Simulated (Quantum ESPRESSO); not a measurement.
# Band extrema and thermoelectric coefficients of GeCl2 (invented, CdI2 type), part 4 of 6

Wanted: the gap, valleys, effective masses and constant-relaxation-time transport of GeCl2 (invented, CdI2 type).

Quantum ESPRESSO 7.5; DFT PBEsol, scalar-relativistic, plane waves, GBRV ultrasoft pseudopotentials.

So far, gap on the ground-state mesh (eV): step 2 (a first look on a coarse mesh) 2.37; step 3 (relaxation) 2.34. The relaxed cell has a = 3.851, c = 6.237 Å (conventional setting).

### 5. Bands over the whole zone

Transport needs the bands over the whole zone. They are solved at fixed density on 18×18×8 points, with empty bands.

The input, nscf.in:

```
&CONTROL
  verbosity = 'high'
  calculation = 'nscf'
  prefix      = 'x'
  outdir      = './tmp'
  pseudo_dir  = './pseudo'
/
&SYSTEM
  nbnd = 23
  ibrav       = 0
  nat         = 3
  ntyp        = 2
  ecutwfc     = 45.0
  ecutrho     = 270.0
  occupations = 'fixed'
/
&ELECTRONS
  diago_full_acc = .true.
  diago_thr_init = 1.0d-9
  conv_thr         = 1.0d-12
  mixing_beta      = 0.7
  electron_maxstep = 100
/
ATOMIC_SPECIES
 Ge     72.6300  Ge.upf
 Cl     35.4500  Cl.upf
CELL_PARAMETERS angstrom
     3.851353676    0.000000000    0.000000000
    -1.925676838    3.335370122    0.000000000
     0.000000000    0.000000000    6.236632778
ATOMIC_POSITIONS crystal
 Ge     0.000000000   0.000000000   0.000000000
 Cl     0.333333333   0.666666667   0.235286238
 Cl     0.666666667   0.333333333   0.764713762
K_POINTS automatic
 18 18 8 0 0 0
```

Run with:

```sh
> OMP_NUM_THREADS=1 mpirun -n 4 pw.x -nk 4 -in nscf.in > nscf.out
```

The program printed:

```text
[banner, memory and clock lines left out]
Program PWSCF v.7.5

     Atomic positions and unit cell read from directory:
     ./tmp/x.save/

     Message from routine setup:
     using ibrav=0 with symmetry is DISCOURAGED, use correct ibrav instead

     G-vector sticks info

     bravais-lattice index     =            0
     lattice parameter (alat)  =       7.2780  a.u.
     unit-cell volume          =     540.6351 (a.u.)^3
     number of atoms/cell      =            3
     number of atomic types    =            2
     number of electrons       =        28.00
     number of Kohn-Sham states=           23
     kinetic-energy cutoff     =      45.0000  Ry
     charge density cutoff     =     270.0000  Ry
     Exchange-correlation= SLA  PW   PSX  PSC
                           (   1   4  10   8   0   0   0)

     celldm(1)=   7.278004  celldm(2)=   0.000000  celldm(3)=   0.000000
     celldm(4)=   0.000000  celldm(5)=   0.000000  celldm(6)=   0.000000

     crystal axes: (cart. coord. in units of alat)
               a(1) = (   1.000000   0.000000   0.000000 )
               a(2) = (  -0.500000   0.866025   0.000000 )
               a(3) = (   0.000000   0.000000   1.619335 )

     reciprocal axes: (cart. coord. in units 2 pi/alat)
               b(1) = (  1.000000  0.577350 -0.000000 )
               b(2) = (  0.000000  1.154701  0.000000 )
               b(3) = (  0.000000 -0.000000  0.617537 )

     PseudoPot. # 1 for Ge read from file:
     ./pseudo/Ge.upf
     Pseudo is Ultrasoft + core correction, Zval = 14.0
     Using radial grid of  873 points,  6 beta functions with:
                l(1) =   0
                l(2) =   0
                l(3) =   1
                l(4) =   1
                l(5) =   2
                l(6) =   2
     Q(r) pseudized with  8 coefficients,  rinner =    1.400   1.400   1.400
                                                       1.400   1.400

     PseudoPot. # 2 for Cl read from file:
     ./pseudo/Cl.upf
     Pseudo is Ultrasoft + core correction, Zval =  7.0
     Using radial grid of  909 points,  6 beta functions with:
                l(1) =   0
                l(2) =   0
                l(3) =   1
                l(4) =   1
                l(5) =   2
                l(6) =   2
     Q(r) pseudized with  8 coefficients,  rinner =    1.300   1.300   1.300
                                                       1.300   1.300

     atomic species   valence    mass     pseudopotential
     Ge               14.00    72.63000     Ge( 1.00)
     Cl                7.00    35.45000     Cl( 1.00)

     12 Sym. Ops., with inversion, found

   Cartesian axes

     site n.     atom                  positions (alat units)
         1        Ge     tau(   1) = (   0.0000000   0.0000000   0.0000000  )
         2        Cl     tau(   2) = (  -0.0000000   0.5773503   0.3810073  )
         3        Cl     tau(   3) = (   0.5000000   0.2886751   1.2383280  )

   Crystallographic axes

     site n.     atom                  positions (cryst. coord.)
         1        Ge     tau(   1) = (  0.0000000  0.0000000  0.0000000  )
         2        Cl     tau(   2) = (  0.3333333  0.6666667  0.2352862  )
         3        Cl     tau(   3) = (  0.6666667  0.3333333  0.7647138  )

     number of k points=   266
                       cart. coord. in units 2pi/alat
        k(    1) = (   0.0000000   0.0000000   0.0000000), wk =   0.0007716
        k(    2) = (   0.0000000   0.0000000   0.0771922), wk =   0.0015432
        k(    3) = (   0.0000000   0.0000000   0.1543843), wk =   0.0015432
        k(    4) = (   0.0000000   0.0000000   0.2315765), wk =   0.0015432
        k(    5) = (   0.0000000   0.0000000  -0.3087687), wk =   0.0007716
        k(    6) = (   0.0000000   0.0641500   0.0000000), wk =   0.0046296
        [...]

                       cryst. coord.
        k(    1) = (   0.0000000   0.0000000   0.0000000), wk =   0.0007716
        k(    2) = (   0.0000000   0.0000000   0.1250000), wk =   0.0015432
        k(    3) = (   0.0000000   0.0000000   0.2500000), wk =   0.0015432
        k(    4) = (   0.0000000   0.0000000   0.3750000), wk =   0.0015432
        k(    5) = (   0.0000000   0.0000000  -0.5000000), wk =   0.0007716
        k(    6) = (   0.0000000   0.0555556   0.0000000), wk =   0.0046296
        [...]

     Dense  grid:    40411 G-vectors     FFT dimensions: (  40,  40,  64)

     Smooth grid:    21951 G-vectors     FFT dimensions: (  32,  32,  54)

     Dynamical RAM for                 wfc:       0.97 MB

     Dynamical RAM for     wfc (w. buffer):       0.97 MB

     Dynamical RAM for           str. fact:       1.23 MB

     Dynamical RAM for           local pot:       0.00 MB

     Dynamical RAM for          nlocal pot:       2.27 MB

     Dynamical RAM for                qrad:       2.64 MB

     Dynamical RAM for          rho,v,vnew:       4.19 MB

     Dynamical RAM for           G-vectors:       2.48 MB

     Dynamical RAM for          h,s,v(r/c):       0.10 MB

     Dynamical RAM for          <psi|beta>:       0.02 MB

     Dynamical RAM for                 psi:       1.93 MB

     Dynamical RAM for                hpsi:       1.93 MB

     Dynamical RAM for                spsi:       1.93 MB

     Dynamical RAM for      wfcinit/wfcrot:       1.95 MB

     Dynamical RAM for           addusdens:      29.44 MB

     The potential is recalculated from file :
     ./tmp/x.save/charge-density

     negative rho (up, down):  2.997E-02 0.000E+00
     Starting wfcs are   17 randomized atomic wfcs +    6 random wfcs

     Band Structure Calculation
     Davidson diagonalization with overlap

     Computing kpt #:     1  of    67 on this pool

     Computing kpt #:     2  of    67 on this pool

     Computing kpt #:     3  of    67 on this pool

     Computing kpt #:     4  of    67 on this pool

     Computing kpt #:     5  of    67 on this pool

     Computing kpt #:     6  of    67 on this pool

     Computing kpt #:     7  of    67 on this pool

     Computing kpt #:     8  of    67 on this pool

     Computing kpt #:     9  of    67 on this pool

     Computing kpt #:    10  of    67 on this pool

     Computing kpt #:    11  of    67 on this pool

     Computing kpt #:    12  of    67 on this pool

     Computing kpt #:    13  of    67 on this pool

     Computing kpt #:    14  of    67 on this pool

     Computing kpt #:    15  of    67 on this pool

     Computing kpt #:    16  of    67 on this pool

[...]
Computing kpt #:    60  of    67 on this pool

     Computing kpt #:    61  of    67 on this pool

     Computing kpt #:    62  of    67 on this pool

     Computing kpt #:    63  of    67 on this pool

     Computing kpt #:    64  of    67 on this pool

     Computing kpt #:    65  of    67 on this pool

     Computing kpt #:    66  of    67 on this pool

     Computing kpt #:    67  of    67 on this pool

     ethr =  1.00E-09,  avg # of iterations = 41.6

     End of band structure calculation

          k = 0.0000 0.0000 0.0000 (  2767 PWs)   bands (ev):

   -21.0884 -21.0884 -21.0874 -21.0821 -21.0821 -12.1838 -11.3783  -3.8820
     0.7950   0.7950   0.8369   0.8369   1.1898   1.7660   5.3290   6.7864
     6.7864  10.4248  12.1893  12.3144  12.3144  13.7320  14.0482

          k = 0.0000 0.0000 0.0772 (  2749 PWs)   bands (ev):

   -21.0884 -21.0884 -21.0874 -21.0821 -21.0821 -12.1741 -11.3920  -3.8577
     0.7849   0.7849   0.8485   0.8485   1.0100   1.9370   5.3091   6.7753
     6.7753  10.5092  12.1260  12.2652  12.2652  13.8267  14.1434

          k = 0.0000 0.0000 0.1544 (  2761 PWs)   bands (ev):

   -21.0884 -21.0884 -21.0874 -21.0821 -21.0821 -12.1493 -11.4262  -3.7975
     0.7262   0.7694   0.7694   0.8675   0.8675   2.1994   5.2600   6.7489
     6.7489  10.7448  11.9779  12.1570  12.1570  13.9665  14.4023

          k = 0.0000 0.0000 0.2316 (  2773 PWs)   bands (ev):

   -21.0884 -21.0884 -21.0874 -21.0821 -21.0821 -12.1221 -11.4628  -3.7350
     0.5113   0.7586   0.7586   0.8819   0.8819   2.3928   5.2090   6.7229
     6.7229  11.0771  11.7767  12.0604  12.0604  13.6904  14.3511

     [... levels at further points cut ...]
          k =-0.2778 0.5453-0.2316 (  2756 PWs)   bands (ev):

   -21.0935 -21.0909 -21.0827 -21.0807 -21.0789 -11.3245 -11.2593  -4.6323
    -1.3243  -1.1752  -0.6550   0.8296   0.9443   2.7821   7.0814   7.2418
     7.7768  11.1740  11.7295  12.1945  13.0213  13.6011  14.0454

     highest occupied, lowest unoccupied level (ev):     2.8450    5.1873

     XML data file, pseudopotentials, collected wavefunctions
```

Elapsed: 55 s, on 4 MPI ranks of Arm Neoverse V1, shared host; peak memory 0.08 GiB.

This step gave:

* gap on the band mesh: 2.342 eV

### 6. Bands along a path

The levels are followed along a path through the zone.

A path through the symmetry points, for the eye.

bands.in, as its differences from nscf.in of step 5:

```diff
@@ -2,3 +2,3 @@
   verbosity = 'high'
-  calculation = 'nscf'
+  calculation = 'bands'
   prefix      = 'x'
@@ -34,3 +34,12 @@
  Cl     0.666666667   0.333333333   0.764713762
-K_POINTS automatic
- 18 18 8 0 0 0
+K_POINTS crystal
+ 75
+   0.000000000  0.000000000  0.000000000 1
+   0.062500000  0.000000000  0.000000000 1
+   0.125000000  0.000000000  0.000000000 1
+   0.187500000  0.000000000  0.000000000 1
+   0.250000000  0.000000000  0.000000000 1
+   0.312500000  0.000000000  0.000000000 1
+   0.375000000  0.000000000  0.000000000 1
+   0.437500000  0.000000000  0.000000000 1
+      [... 67 more points cut here ...]
```

Run with:

```sh
> OMP_NUM_THREADS=1 mpirun -n 4 pw.x -nk 4 -in bands.in > bands.out
```

The program printed:

```text
[banner, memory and clock lines left out]
Program PWSCF v.7.5

     Atomic positions and unit cell read from directory:
     ./tmp/x.save/

     Message from routine setup:
     using ibrav=0 with symmetry is DISCOURAGED, use correct ibrav instead

     G-vector sticks info

     bravais-lattice index     =            0
     lattice parameter (alat)  =       7.2780  a.u.
     unit-cell volume          =     540.6351 (a.u.)^3
     number of atoms/cell      =            3
     number of atomic types    =            2
     number of electrons       =        28.00
     number of Kohn-Sham states=           23
     kinetic-energy cutoff     =      45.0000  Ry
     charge density cutoff     =     270.0000  Ry
     Exchange-correlation= SLA  PW   PSX  PSC
                           (   1   4  10   8   0   0   0)

     celldm(1)=   7.278004  celldm(2)=   0.000000  celldm(3)=   0.000000
     celldm(4)=   0.000000  celldm(5)=   0.000000  celldm(6)=   0.000000

     crystal axes: (cart. coord. in units of alat)
               a(1) = (   1.000000   0.000000   0.000000 )
               a(2) = (  -0.500000   0.866025   0.000000 )
               a(3) = (   0.000000   0.000000   1.619335 )

     reciprocal axes: (cart. coord. in units 2 pi/alat)
               b(1) = (  1.000000  0.577350 -0.000000 )
               b(2) = (  0.000000  1.154701  0.000000 )
               b(3) = (  0.000000 -0.000000  0.617537 )

     PseudoPot. # 1 for Ge read from file:
     ./pseudo/Ge.upf
     Pseudo is Ultrasoft + core correction, Zval = 14.0
     Using radial grid of  873 points,  6 beta functions with:
                l(1) =   0
                l(2) =   0
                l(3) =   1
                l(4) =   1
                l(5) =   2
                l(6) =   2
     Q(r) pseudized with  8 coefficients,  rinner =    1.400   1.400   1.400
                                                       1.400   1.400

     PseudoPot. # 2 for Cl read from file:
     ./pseudo/Cl.upf
     Pseudo is Ultrasoft + core correction, Zval =  7.0
     Using radial grid of  909 points,  6 beta functions with:
                l(1) =   0
                l(2) =   0
                l(3) =   1
                l(4) =   1
                l(5) =   2
                l(6) =   2
     Q(r) pseudized with  8 coefficients,  rinner =    1.300   1.300   1.300
                                                       1.300   1.300

     atomic species   valence    mass     pseudopotential
     Ge               14.00    72.63000     Ge( 1.00)
     Cl                7.00    35.45000     Cl( 1.00)

     12 Sym. Ops., with inversion, found

   Cartesian axes

     site n.     atom                  positions (alat units)
         1        Ge     tau(   1) = (   0.0000000   0.0000000   0.0000000  )
         2        Cl     tau(   2) = (  -0.0000000   0.5773503   0.3810073  )
         3        Cl     tau(   3) = (   0.5000000   0.2886751   1.2383280  )

   Crystallographic axes

     site n.     atom                  positions (cryst. coord.)
         1        Ge     tau(   1) = (  0.0000000  0.0000000  0.0000000  )
         2        Cl     tau(   2) = (  0.3333333  0.6666667  0.2352862  )
         3        Cl     tau(   3) = (  0.6666667  0.3333333  0.7647138  )

     number of k points=    75
                       cart. coord. in units 2pi/alat
        k(    1) = (   0.0000000   0.0000000   0.0000000), wk =   0.0266667
        k(    2) = (   0.0625000   0.0360844   0.0000000), wk =   0.0266667
        k(    3) = (   0.1250000   0.0721688   0.0000000), wk =   0.0266667
        k(    4) = (   0.1875000   0.1082532   0.0000000), wk =   0.0266667
        k(    5) = (   0.2500000   0.1443376   0.0000000), wk =   0.0266667
        k(    6) = (   0.3125000   0.1804220   0.0000000), wk =   0.0266667
        [...]

                       cryst. coord.
        k(    1) = (   0.0000000   0.0000000   0.0000000), wk =   0.0266667
        k(    2) = (   0.0625000   0.0000000   0.0000000), wk =   0.0266667
        k(    3) = (   0.1250000   0.0000000   0.0000000), wk =   0.0266667
        k(    4) = (   0.1875000   0.0000000   0.0000000), wk =   0.0266667
        k(    5) = (   0.2500000   0.0000000   0.0000000), wk =   0.0266667
        k(    6) = (   0.3125000   0.0000000   0.0000000), wk =   0.0266667
        [...]

     Dense  grid:    40411 G-vectors     FFT dimensions: (  40,  40,  64)

     Smooth grid:    21951 G-vectors     FFT dimensions: (  32,  32,  54)

     Dynamical RAM for                 wfc:       0.97 MB

     Dynamical RAM for     wfc (w. buffer):       0.97 MB

     Dynamical RAM for           str. fact:       1.23 MB

     Dynamical RAM for           local pot:       0.00 MB

     Dynamical RAM for          nlocal pot:       2.27 MB

     Dynamical RAM for                qrad:       2.64 MB

     Dynamical RAM for          rho,v,vnew:       4.19 MB

     Dynamical RAM for           G-vectors:       2.48 MB

     Dynamical RAM for          h,s,v(r/c):       0.10 MB

     Dynamical RAM for          <psi|beta>:       0.02 MB

     Dynamical RAM for                 psi:       1.93 MB

     Dynamical RAM for                hpsi:       1.93 MB

     Dynamical RAM for                spsi:       1.93 MB

     Dynamical RAM for      wfcinit/wfcrot:       1.95 MB

     Dynamical RAM for           addusdens:      29.44 MB

     The potential is recalculated from file :
     ./tmp/x.save/charge-density

     negative rho (up, down):  2.997E-02 0.000E+00
     Starting wfcs are   17 randomized atomic wfcs +    6 random wfcs

     Band Structure Calculation
     Davidson diagonalization with overlap

     Computing kpt #:     1  of    19 on this pool

     Computing kpt #:     2  of    19 on this pool

     Computing kpt #:     3  of    19 on this pool

     Computing kpt #:     4  of    19 on this pool

     Computing kpt #:     5  of    19 on this pool

     Computing kpt #:     6  of    19 on this pool

     Computing kpt #:     7  of    19 on this pool

     Computing kpt #:     8  of    19 on this pool

     Computing kpt #:     9  of    19 on this pool

     Computing kpt #:    10  of    19 on this pool

     Computing kpt #:    11  of    19 on this pool

     Computing kpt #:    12  of    19 on this pool

     Computing kpt #:    13  of    19 on this pool

     Computing kpt #:    14  of    19 on this pool

     Computing kpt #:    15  of    19 on this pool

     Computing kpt #:    16  of    19 on this pool

     Computing kpt #:    17  of    19 on this pool

     Computing kpt #:    18  of    19 on this pool

     Computing kpt #:    19  of    19 on this pool

     ethr =  1.00E-09,  avg # of iterations = 39.1

     End of band structure calculation

          k = 0.0000 0.0000 0.0000 (  2767 PWs)   bands (ev):

   -21.0884 -21.0884 -21.0874 -21.0821 -21.0821 -12.1838 -11.3783  -3.8820
     0.7950   0.7950   0.8369   0.8369   1.1898   1.7660   5.3290   6.7864
     6.7864  10.4248  12.1893  12.3144  12.3144  13.7320  14.0482

          k = 0.0625 0.0361 0.0000 (  2769 PWs)   bands (ev):

   -21.0887 -21.0882 -21.0873 -21.0822 -21.0820 -12.1627 -11.3696  -3.8927
     0.4910   0.6561   0.7859   0.9309   1.1858   1.9831   5.4616   6.6984
     6.8281  10.5709  11.9637  12.2102  12.3820  13.4485  14.0082

          k = 0.1250 0.0722 0.0000 (  2761 PWs)   bands (ev):

   -21.0896 -21.0879 -21.0867 -21.0823 -21.0816 -12.1010 -11.3450  -3.9297
     0.0173   0.4674   0.5424   0.9944   1.1693   2.3280   5.7673   6.5626
     6.9398  10.8714  11.3610  12.2050  12.5760  13.2129  14.0005

          k = 0.1875 0.1083 0.0000 (  2749 PWs)   bands (ev):

   -21.0911 -21.0874 -21.0860 -21.0824 -21.0808 -12.0037 -11.3097  -4.0050
    -0.4392   0.2404   0.2664   1.0148   1.1350   2.5556   5.9729   6.6919
     7.0879  10.6986  11.2235  12.0831  12.8790  13.3694  14.1674

     [... levels at further points cut ...]
          k = 0.3333 0.5774 0.0000 (  2778 PWs)   bands (ev):

   -21.0923 -21.0923 -21.0824 -21.0799 -21.0799 -11.2856 -11.2856  -4.6610
    -1.0678  -1.0678  -0.6155   0.5696   0.5696   2.5990   7.5791   7.5791
     7.8707  10.6462  11.4484  11.4484  14.0359  14.0359  15.8541

     XML data file, pseudopotentials, collected wavefunctions
```

Elapsed: 16 s, on 4 MPI ranks; peak memory 0.09 GiB.

The electronic bands at the labelled points (eV, zero at the Fermi or highest occupied level of the dense run; v1 is the highest filled band, c1 the lowest empty one):

| point | v4 | v3 | v2 | v1 | c1 | c2 | c3 | c4 |
| --- | --- | --- | --- | --- | --- | --- | --- | --- |
| Γ | -2.01 | -2.01 | -1.66 | -1.08 | 2.48 | 3.94 | 3.94 | 7.58 |
| M | -3.11 | -2.09 | -1.93 | -0.62 | 3.36 | 4.62 | 5.24 | 6.46 |
| K | -3.46 | -2.27 | -2.27 | -0.25 | 4.73 | 4.73 | 5.03 | 7.80 |
| Γ | -2.01 | -2.01 | -1.66 | -1.08 | 2.48 | 3.94 | 3.94 | 7.58 |
| A | -2.09 | -1.96 | -1.96 | -0.38 | 2.34 | 3.87 | 3.87 | 8.50 |
| L | -2.76 | -2.05 | -2.03 | -0.73 | 3.53 | 4.79 | 4.80 | 6.90 |
| H | -3.62 | -1.90 | -1.90 | 0.00 | 4.26 | 4.26 | 4.95 | 8.88 |
| A | -2.09 | -1.96 | -1.96 | -0.38 | 2.34 | 3.87 | 3.87 | 8.50 |
| jump to L | -2.76 | -2.05 | -2.03 | -0.73 | 3.53 | 4.79 | 4.80 | 6.90 |
| M | -3.11 | -2.09 | -1.93 | -0.62 | 3.36 | 4.62 | 5.24 | 6.46 |
| jump to H | -3.62 | -1.90 | -1.90 | 0.00 | 4.26 | 4.26 | 4.95 | 8.88 |
| K | -3.46 | -2.27 | -2.27 | -0.25 | 4.73 | 4.73 | 5.03 | 7.80 |

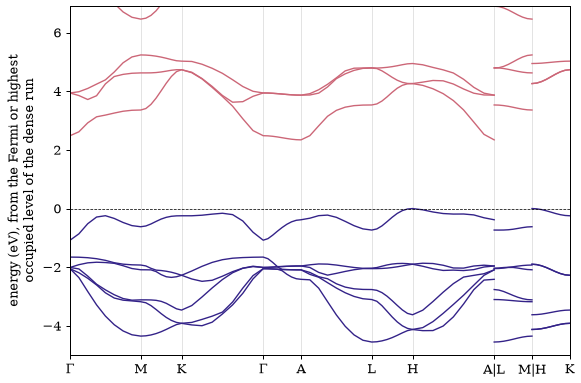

Electronic bands along the path; lines of filled and empty bands in two colours.

The path shows an indirect gap of 2.34 eV (valence top at H, conduction bottom at A). The least direct gap is 2.72 eV.

(Part 4 of 6 ends here.)

[Launcher and loader lines and one remark on files are left out of these logs.]

[Logs are printed without paths, hosts, clocks, repeated set-up lines and the standing remarks that a program may print on its own settings, such as how far it seeks lower states.]

[Hosts, paths, dates, database ids (printed as entryN), source tags and the programs' standing remarks are cut or masked in the printed files.]
